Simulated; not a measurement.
# Arsenene, 2 layers: how its atoms lie

Arsenene, 2 layers; a = 3.610 Å in the plane. The atoms were relaxed with PBE with D3(BJ) dispersion.

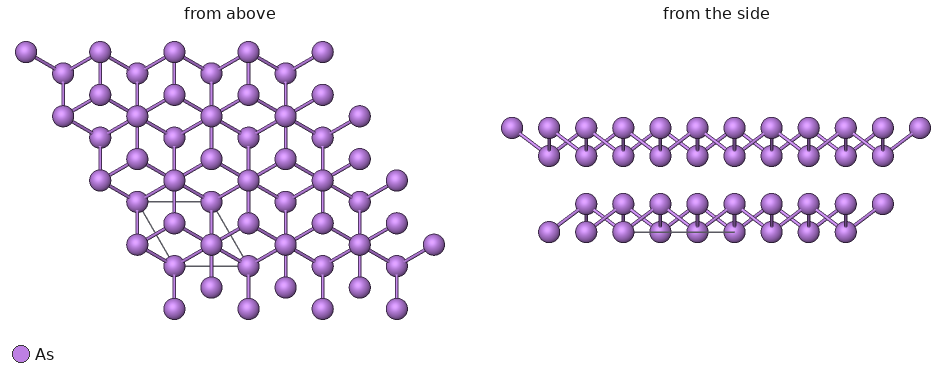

Two layers lie on one another. The gap between them, from the highest nuclei of one to the lowest of the next, measures 2.34 Å, and no bonds cross it. The closest atoms on its two sides are 3.13 Å apart. Around each As lie three As, 2.49 Å away.

Cost of the run (relaxation of atoms, PBE-D3(BJ), As, 4 atoms, k-mesh 12×12×1, cutoff 420 eV): 51 s of wall time on 2 threads of Arm Neoverse V1, shared host.
